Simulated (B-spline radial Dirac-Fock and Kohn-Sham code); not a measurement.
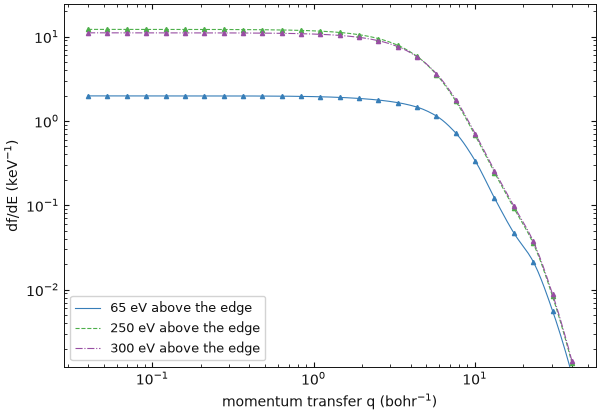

**Figure.** The generalised oscillator strength of one subshell against momentum transfer, at the energies in the key. Species: atomic Db, N6 (4f5/2) edge at 760.6 eV (a computed orbital energy). Level of theory: first Born approximation, a Dirac–Hartree–Slater potential with a Latter tail, continuum alone (no white lines); calculated with a radial B-spline solver.

At 300 eV above the edge the optical limit (small q) is 11.1 keV⁻¹; the strength is flat at small q (the dipole region) and has dropped to half near q ≈ 4.5 bohr⁻¹. At 65 eV above the edge the optical limit is 1.98 keV⁻¹.
